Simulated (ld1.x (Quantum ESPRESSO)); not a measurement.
# Platinum: generating and testing a TM potential

Aim: build the potential from the settings below, then test how well it stands in for the atom: other configurations, scattering, ghost states and the plane-wave cutoff that it needs.

The numbers are computed with ld1.x (Quantum ESPRESSO) 7.5 (PBE, scalar-relativistic, spin-unpolarised reference atom).

## Step 1: Starting point

Typed settings, in words:

```
element                 : platinum (Pt, Z = 78)
type                    : norm-conserving Troullier–Martins (Kleinman–Bylander form)
frozen core             : [Xe] 4f14
valence charge          : 10
reference configuration : 5d9 6s0.5 6p0.5
partial waves           : 6s (bound): rc 2.45 bohr; 5d (bound): rc 1.04 bohr; 6p (bound): rc 2.60 bohr
local potential         : the p channel
core correction         : Bessel-smoothed model core inside 1.40 bohr
```

The nodes and maxima of the atom's own shells, from an earlier all-electron run, set the scale for the radii.

All-electron outer shells of the reference configuration (PBE, scalar-relativistic, ld1.x):

```csv
shell,level (eV),outermost node (bohr),outermost maximum (bohr)
4f,-71.15,–,0.38
5p,-57.12,0.53,0.98
5d,-7.20,0.57,1.26
6s,-6.46,1.14,2.35
6p,-1.40,1.36,3.55
```

## Step 2: The generation run

Contents of Pt.in:

```
 &input
   title='Pt', zed=78., rel=1, dft='PBE', iswitch=3,
   config='[Xe] 4f14 5d9 6s0.5 6p0.5',
   nld=3, rlderiv=2.85, eminld=-3.0, emaxld=5.0, deld=0.02
 /
 &inputp
   pseudotype=2, tm=.true., lloc=1,
   nlcc=.true., new_core_ps=.true., rcore=1.40,
   file_pseudopw='Pt.UPF', file_wfcaegen='ae.wfc', file_wfcncgen='nc.wfc', file_beta='beta', file_chi='chi'
 /
3
6S  1  0   0.50   0.00  2.45  2.45  0.0
5D  3  2   9.00   0.00  1.04  1.04  0.0
6P  2  1   0.50   0.00  2.60  2.60  0.0
 &test
   configts(1)='5d9 6s0.5 6p0.5'
 /
```

Started as:

```
ld1.x < Pt.in > Pt.out
```

What the program wrote to Pt.out (without the banner and most projector matrices):

```text
     Program LD1 v.7.5
     --------------------------- All-electron run ----------------------------

     Pt
     scalar relativistic calculation

     atomic number is 78.00
     dft =PBE   lsd =0 sic =0 latt =0  beta=0.20 tr2=1.0E-14
     Exchange-correlation= PBE
                           (   1   4   3   4   0   0   0)
     mesh =1277 r(mesh) =  98.81913 a.u. xmin = -7.00 dx = 0.01250
     1 Ry =  13.60569312 eV, c = 137.03599908

     n l     nl                  e(Ry)          e(Ha)          e(eV)
     1 0     1S 1( 2.00)     -5765.2587     -2882.6294    -78440.3409
     2 0     2S 1( 2.00)     -1012.8492      -506.4246    -13780.5149
     2 1     2P 1( 6.00)      -877.6561      -438.8280    -11941.1189
     3 0     3S 1( 2.00)      -237.9715      -118.9858     -3237.7673
     3 1     3P 1( 6.00)      -198.6093       -99.3046     -2702.2167
     4 0     4S 1( 2.00)       -51.1992       -25.5996      -696.6009
     4 1     4P 1( 6.00)       -38.2936       -19.1468      -521.0105
     3 2     3D 1(10.00)      -155.9669       -77.9834     -2122.0374
     5 0     5S 1( 2.00)        -7.5637        -3.7819      -102.9096
     5 1     5P 1( 6.00)        -4.1985        -2.0993       -57.1239
     4 2     4D 1(10.00)       -22.6308       -11.3154      -307.9083
     4 3     4F 1(14.00)        -5.2297        -2.6148       -71.1532
     5 2     5D 1( 9.00)        -0.5291        -0.2645        -7.1982
     6 0     6S 1( 0.50)        -0.4748        -0.2374        -6.4593
     6 1     6P 1( 0.50)        -0.1031        -0.0516        -1.4033

     final scf error:  7.9E-15 reached in  34 iterations

     Etot =  -36826.859925 Ry,  -18413.429962 Ha, -501054.954820 eV

     Ekin =   41083.214671 Ry,   20541.607336 Ha,  558965.611324 eV
     Encl =  -91520.825474 Ry,  -45760.412737 Ha,-1245204.265763 eV
     Eh   =   14319.032927 Ry,    7159.516464 Ha,  194820.367828 eV
     Exc  =    -708.282049 Ry,    -354.141025 Ha,   -9636.668208 eV

     normalization and overlap integrals

     s(1S/1S) =  1.000000  <r> =   0.0171  <r2> =    0.0004  r(max) =   0.0106
     s(2S/2S) =  1.000000  <r> =   0.0723  <r2> =    0.0062  r(max) =   0.0612
     s(2P/2P) =  1.000000  <r> =   0.0652  <r2> =    0.0052  r(max) =   0.0507
     s(3S/3S) =  1.000000  <r> =   0.1871  <r2> =    0.0400  r(max) =   0.1726
     s(3P/3P) =  1.000000  <r> =   0.1882  <r2> =    0.0411  r(max) =   0.1726
     s(4S/4S) =  1.000000  <r> =   0.4150  <r2> =    0.1944  r(max) =   0.3890
     s(4P/4P) =  1.000000  <r> =   0.4419  <r2> =    0.2219  r(max) =   0.4089
     s(3D/3D) =  1.000000  <r> =   0.1704  <r2> =    0.0340  r(max) =   0.1396
     s(5S/5S) =  1.000000  <r> =   0.9526  <r2> =    1.0187  r(max) =   0.8657
     s(5P/5P) =  1.000000  <r> =   1.1048  <r2> =    1.3824  r(max) =   0.9810
     s(4D/4D) =  1.000000  <r> =   0.4682  <r2> =    0.2534  r(max) =   0.4193
     s(4F/4F) =  1.000000  <r> =   0.5162  <r2> =    0.3247  r(max) =   0.3842
     s(5D/5D) =  1.000000  <r> =   1.6830  <r2> =    3.4340  r(max) =   1.2596
     s(6S/6S) =  1.000000  <r> =   2.8837  <r2> =    9.5791  r(max) =   2.3532
     s(6P/6P) =  1.000000  <r> =   4.8778  <r2> =   28.6991  r(max) =   3.5548

     ------------------------ End of All-electron run ------------------------

     --------------------- Generating NC pseudopotential ---------------------

      Generating local pot.: lloc=1, matching radius rcloc =   2.6000

      Computing core charge for nlcc:

       r > 1.41 : true rho core
      Core charge pseudized with two Bessel functions
      Integrated core pseudo-charge :  14.90

      Wfc   6S  rcut= 2.443  Using Troullier-Martins method

      Wfc   5D  rcut= 1.044  Using Troullier-Martins method

     ------------------- End of pseudopotential generation -------------------

     [... the all-electron block is printed once more ...]


     Computing logarithmic derivative in   2.85640
     Computing logarithmic derivative in   2.85640
     Computing the partial wave expansion
     R is outside the sphere for l=    0 j= 0.00
       no projector for channel:   1
     R is outside the sphere for l=    2 j= 0.00

     ---------------------- Testing the pseudopotential ----------------------

     Pt
     scalar relativistic calculation

     atomic number is 78.00   valence charge is 10.00
     dft =PBE   lsd =0 sic =0 latt =0  beta=0.20 tr2=1.0E-14
     mesh =1277 r(mesh) =  98.81913 xmin = -7.00 dx = 0.01250

     n l     nl             e AE (Ry)        e PS (Ry)    De AE-PS (Ry)
     3 2     5D   1( 9.00)       -0.52906       -0.52892       -0.00013
     1 0     6S   1( 0.50)       -0.47475       -0.47475        0.00000
     2 1     6P   1( 0.50)       -0.10314       -0.10315        0.00000

     eps = 6.4E-15  iter =  9

     Etot =  -36826.859925 Ry,  -18413.429962 Ha, -501054.954820 eV
     Etotps =   -81.517904 Ry,     -40.758952 Ha,   -1109.107588 eV

     Ekin =      41.562507 Ry,      20.781253 Ha,     565.486714 eV
     Encl =     -89.043437 Ry,     -44.521718 Ha,   -1211.497676 eV
     Ehrt =      49.619190 Ry,      24.809595 Ha,     675.103474 eV
     Ecxc =     -41.145620 Ry,     -20.572810 Ha,    -559.814684 eV
     (Ecc =     -28.280686 Ry,     -14.140343 Ha,    -384.778328 eV)
     Epseu=     -42.510544 Ry,     -21.255272 Ha,    -578.385416 eV

     ---------------------- End of pseudopotential test ----------------------
```

It took 1.6 s on 1 thread of Neoverse-V2, shared host. This counts the later configuration tests of the new file too.

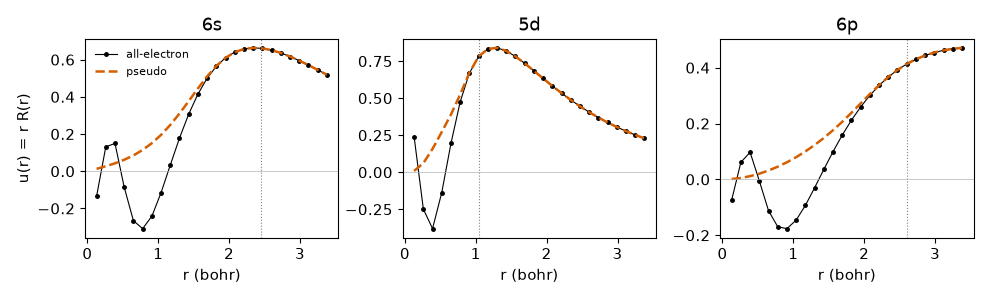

All-electron and pseudo partial waves (6s, 5d, 6p), with the matching radii dotted. The curves join 26 sampled radii, too few to resolve the innermost nodes.

## Step 3: Testing the new file in other configurations

Contents of Pt.test.in:

```
 &input
   title='Pt', zed=78., rel=1, dft='PBE', iswitch=2,
   config='[Xe] 4f14 5d9 6s0.5 6p0.5'
 /
 &test
   file_pseudo='Pt.UPF', nconf=8,
   configts(1)='5d9 6s0.5 6p0.5',
   configts(2)='5d9 6s1 6p0',
   configts(3)='5d9 6s0 6p0',
   configts(4)='5d8 6s0 6p0',
   configts(5)='5d9.5 6s0.5 6p0',
   configts(6)='5d9 6s0.5 6p0',
   configts(7)='5d8 6s2 6p0',
   configts(8)='5d6 6s0 6p0'
 /
```

Started as:

```
ld1.x < Pt.test.in > Pt.test.out
```

Pt.test.out, the pseudopotential blocks:

```text
     ---------------------- Testing the pseudopotential ----------------------

     Pt
     scalar relativistic calculation

     atomic number is 78.00   valence charge is 10.00
     dft =PBE   lsd =0 sic =0 latt =0  beta=0.20 tr2=1.0E-14
     mesh =1277 r(mesh) =  98.81913 xmin = -7.00 dx = 0.01250

     n l     nl             e AE (Ry)        e PS (Ry)    De AE-PS (Ry)
     3 2     5D   1( 9.00)       -0.52906       -0.52892       -0.00013
     1 0     6S   1( 0.50)       -0.47475       -0.47475        0.00000
     2 1     6P   1( 0.50)       -0.10314       -0.10315        0.00000

     eps = 2.3E-15  iter = 10

     Etot =  -36826.859925 Ry,  -18413.429962 Ha, -501054.954820 eV
     Etotps =   -81.517904 Ry,     -40.758952 Ha,   -1109.107583 eV

     Ekin =      41.562506 Ry,      20.781253 Ha,     565.486707 eV
     Encl =     -89.043436 Ry,     -44.521718 Ha,   -1211.497668 eV
     Ehrt =      49.619189 Ry,      24.809595 Ha,     675.103462 eV
     Ecxc =     -41.145620 Ry,     -20.572810 Ha,    -559.814681 eV
     (Ecc =     -28.280686 Ry,     -14.140343 Ha,    -384.778328 eV)
     Epseu=     -42.510543 Ry,     -21.255272 Ha,    -578.385403 eV

     ---------------------- End of pseudopotential test ----------------------

     ---------------------- Testing the pseudopotential ----------------------

     Pt
     [...]
     n l     nl             e AE (Ry)        e PS (Ry)    De AE-PS (Ry)
     3 2     5D   1( 9.00)       -0.45135       -0.45098       -0.00037
     1 0     6S   1( 1.00)       -0.41593       -0.41543       -0.00050
     2 1     6P   1( 0.00)       -0.06177       -0.06167       -0.00009

     eps = 6.8E-15  iter =  8

     Etot =  -36827.040744 Ry,  -18413.520372 Ha, -501057.414987 eV
     Etotps =   -81.698699 Ry,     -40.849350 Ha,   -1111.567428 eV
     dEtot_ae =      -0.180819 Ry
     dEtot_ps =      -0.180795 Ry,   Delta E=      -0.000024 Ry

     [...]
     ---------------------- End of pseudopotential test ----------------------

     ---------------------- Testing the pseudopotential ----------------------

     Pt
     [...]
     n l     nl             e AE (Ry)        e PS (Ry)    De AE-PS (Ry)
     3 2     5D   1( 9.00)       -1.05131       -1.05077       -0.00054
     1 0     6S   1( 0.00)       -0.94666       -0.94857        0.00191
     2 1     6P   1( 0.00)       -0.48931       -0.49072        0.00141

     eps = 5.0E-16  iter =  7

     Etot =  -36826.365005 Ry,  -18413.182502 Ha, -501048.221089 eV
     Etotps =   -81.022187 Ry,     -40.511093 Ha,   -1102.363009 eV
     dEtot_ae =       0.494920 Ry
     dEtot_ps =       0.495717 Ry,   Delta E=      -0.000797 Ry

     [...]
     ---------------------- End of pseudopotential test ----------------------

     ---------------------- Testing the pseudopotential ----------------------

     Pt
     [...]
     n l     nl             e AE (Ry)        e PS (Ry)    De AE-PS (Ry)
     3 2     5D   1( 8.00)       -1.90197       -1.92234        0.02037  !
     1 0     6S   1( 0.00)       -1.62679       -1.63516        0.00837  !
     2 1     6P   1( 0.00)       -1.05468       -1.05837        0.00369

     eps = 3.7E-15  iter = 10

     Etot =  -36824.897554 Ry,  -18412.448777 Ha, -501028.255408 eV
     Etotps =   -79.545672 Ry,     -39.772836 Ha,   -1082.274005 eV
     dEtot_ae =       1.962371 Ry
     dEtot_ps =       1.972232 Ry,   Delta E=      -0.009861 Ry

     [...]
     ---------------------- End of pseudopotential test ----------------------

     ---------------------- Testing the pseudopotential ----------------------

     Pt
     [...]
     n l     nl             e AE (Ry)        e PS (Ry)    De AE-PS (Ry)
     3 2     5D   1( 9.50)       -0.38728       -0.38259       -0.00469
     1 0     6S   1( 0.50)       -0.38679       -0.38800        0.00120
     2 1     6P   1( 0.00)       -0.05090       -0.05197        0.00106

     eps = 3.0E-15  iter =  9

     Etot =  -36827.049767 Ry,  -18413.524884 Ha, -501057.537761 eV
     Etotps =   -81.706083 Ry,     -40.853042 Ha,   -1111.667894 eV
     dEtot_ae =      -0.189843 Ry
     dEtot_ps =      -0.188179 Ry,   Delta E=      -0.001663 Ry

     [...]
     ---------------------- End of pseudopotential test ----------------------

     ---------------------- Testing the pseudopotential ----------------------

     Pt
     [...]
     n l     nl             e AE (Ry)        e PS (Ry)    De AE-PS (Ry)
     3 2     5D   1( 9.00)       -0.74113       -0.74028       -0.00086
     1 0     6S   1( 0.50)       -0.67339       -0.67379        0.00040
     2 1     6P   1( 0.00)       -0.26378       -0.26411        0.00033

     eps = 6.1E-17  iter =  7

     Etot =  -36826.769265 Ry,  -18413.384633 Ha, -501053.721335 eV
     Etotps =   -81.427146 Ry,     -40.713573 Ha,   -1107.872755 eV
     dEtot_ae =       0.090659 Ry
     dEtot_ps =       0.090758 Ry,   Delta E=      -0.000099 Ry

     [...]
     ---------------------- End of pseudopotential test ----------------------

     ---------------------- Testing the pseudopotential ----------------------

     Pt
     [...]
     n l     nl             e AE (Ry)        e PS (Ry)    De AE-PS (Ry)
     3 2     5D   1( 8.00)       -0.59130       -0.60272        0.01142  !
     1 0     6S   1( 2.00)       -0.47787       -0.47525       -0.00262
     2 1     6P   1( 0.00)       -0.08528       -0.08303       -0.00226

     eps = 9.3E-15  iter = 12

     Etot =  -36826.966904 Ry,  -18413.483452 Ha, -501056.410345 eV
     Etotps =   -81.618163 Ry,     -40.809082 Ha,   -1110.471679 eV
     dEtot_ae =      -0.106979 Ry
     dEtot_ps =      -0.100259 Ry,   Delta E=      -0.006720 Ry

     [...]
     ---------------------- End of pseudopotential test ----------------------

     ---------------------- Testing the pseudopotential ----------------------

     Pt
     [...]
     n l     nl             e AE (Ry)        e PS (Ry)    De AE-PS (Ry)
     3 2     5D   1( 6.00)       -3.87548       -3.96199        0.08651  !
     1 0     6S   1( 0.00)       -3.18993       -3.26220        0.07227  !
     2 1     6P   1( 0.00)       -2.41356       -2.45020        0.03664  !

     eps = 2.1E-15  iter =  7

     Etot =  -36819.174261 Ry,  -18409.587130 Ha, -500950.386034 eV
     Etotps =   -73.717240 Ry,     -36.858620 Ha,   -1002.974149 eV
     dEtot_ae =       7.685664 Ry
     dEtot_ps =       7.800664 Ry,   Delta E=      -0.115000 Ry

     [...]
     ---------------------- End of pseudopotential test ----------------------
```

Energies count from the reference configuration 5d9 6s0.5 6p0.5; the error is all-electron less pseudo.

| valence configuration | charge | ΔE all-electron (eV) | error AE − PS (meV) |
| --- | --- | --- | --- |
| 5d9 6s1 6p0 | 0 | -2.460 | -0.3 |
| 5d9 6s0 6p0 | +1 | 6.734 | -11 |
| 5d8 6s0 6p0 | +2 | 26.699 | -134 |
| 5d9.5 6s0.5 6p0 | 0 | -2.583 | -23 |
| 5d9 6s0.5 6p0 | +0.5 | 1.233 | -1.3 |
| 5d8 6s2 6p0 | 0 | -1.456 | -91 |
| 5d6 6s0 6p0 | +4 | 104.569 | -1565 |

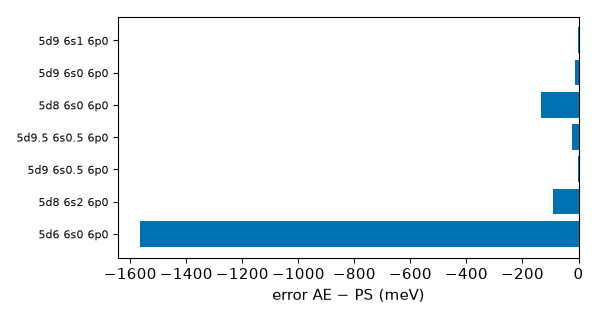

Error of the potential in each test configuration.

## Step 4: Logarithmic derivatives

Taken from the files of the generation run. The phase is arctan(r·u′/u) with u = r·R, unwrapped, with energies in Ry. A pole is an energy at which the radial function vanishes at the test radius. The pseudo phase is shifted by a multiple of π to meet the all-electron one at the reference energy. Levels narrower than the energy grid can be missing from the poles. The last column is the largest difference on the grid between −1 and +1 Ry.

| channel | radius (bohr) | reference (Ry) | poles AE | poles PS | window around the reference with phases within 0.05 rad (Ry) | largest difference near zero (rad) |
| --- | --- | --- | --- | --- | --- | --- |
| s | 2.86 | -0.47 | 0.92 | 0.76, 2.90 | below 1.1 | 0.033 |
| p | 2.86 | -0.10 | 2.37 | 2.05 | below 2.4 | 0.022 |
| d | 2.86 | -0.53 | -0.28, 4.86 | -0.28 | below 0.7 | 0.066 |

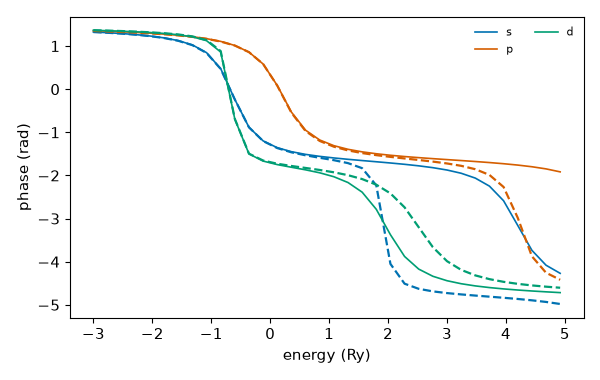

Phases by channel: all-electron solid, pseudo dashed.

## Step 5: Cutoff and ghost test in a Bessel basis

A separate test, outside the generator: the pseudo-atom's Hamiltonian at the reference potential is diagonalised in spherical Bessel functions j_l(qr) that vanish at 20 bohr, with q² up to the cutoff.

All-electron valence levels (Ry): 6s -0.4748, 5d -0.5291, 6p -0.1031. The lowest levels of each channel (Ry) by cutoff; the last column sums, over occupied levels, occupation times the distance from the level at 400 Ry. A positive value at high cutoff is not a bound level.

| cutoff (Ry) | s #1 | d #1 | p #1 | f #1 | Σ f·Δε (mRy) |
| --- | --- | --- | --- | --- | --- |
| 8 | -0.4697 | 0.0298 | -0.1027 | 0.0879 | 5032.2 |
| 15 | -0.4720 | -0.0945 | -0.1030 | 0.0879 | 3912.4 |
| 25 | -0.4746 | -0.4166 | -0.1031 | 0.0879 | 1011.4 |
| 40 | -0.4747 | -0.4836 | -0.1031 | 0.0879 | 409.0 |
| 55 | -0.4748 | -0.4886 | -0.1031 | 0.0879 | 363.2 |
| 80 | -0.4748 | -0.5000 | -0.1031 | 0.0879 | 261.2 |
| 110 | -0.4748 | -0.5203 | -0.1031 | 0.0879 | 78.8 |
| 140 | -0.4748 | -0.5280 | -0.1031 | 0.0879 | 9.5 |
| 160 | -0.4748 | -0.5284 | -0.1031 | 0.0879 | 5.5 |
| 230 | -0.4748 | -0.5289 | -0.1031 | 0.0879 | 1.1 |
| 260 | -0.4748 | -0.5289 | -0.1031 | 0.0879 | 0.6 |
| 350 | -0.4748 | -0.5290 | -0.1031 | 0.0879 | 0.1 |
| 400 | -0.4748 | -0.5290 | -0.1031 | 0.0879 | 0.0 |

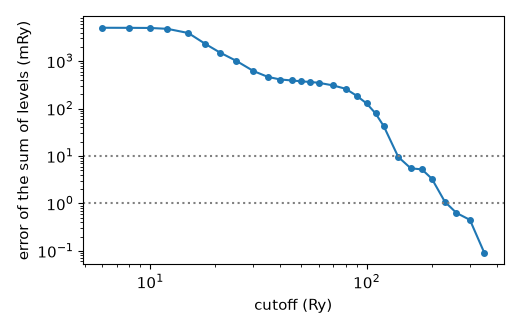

Occupation-weighted error of the valence levels against the cutoff; the dotted lines mark 10 and 1 mRy.

The sum stays within 10 mRy from 140 Ry and within 1 mRy from 260 Ry. The sum leaves out empty levels, which can need more. Ghost test: no level below the all-electron spectrum of its channel (s, d, p, f tested).

## Step 6: What came out

```
                                                quantity                       value
               cutoffs for 10 and 1 mRy, occupied levels           140 Ry and 260 Ry
                                            bound ghosts                  none found
                            largest test error (AE − PS)  -1565 meV, for 5d6 6s0 6p0
largest phase difference near zero energy, channels read                   0.066 rad
```

In words: By total energies transferability is poor: the largest error is 1565 meV on 104.6 eV, for 5d6 6s0 6p0. That test lies far up in energy; among those under 40 eV, nearer to bonding, the largest error is 134 meV. The potential is very hard: the looser tolerance needs 140 Ry. The slowest occupied level is 5d: taken alone it needs 160 Ry to come within 1 mRy, against 18 Ry for 6s. No bound ghost shows below the valence levels. Near zero energy the largest phase difference among the channels read is 0.07 rad, in the d channel. All of this concerns the isolated atom, not yet a solid.
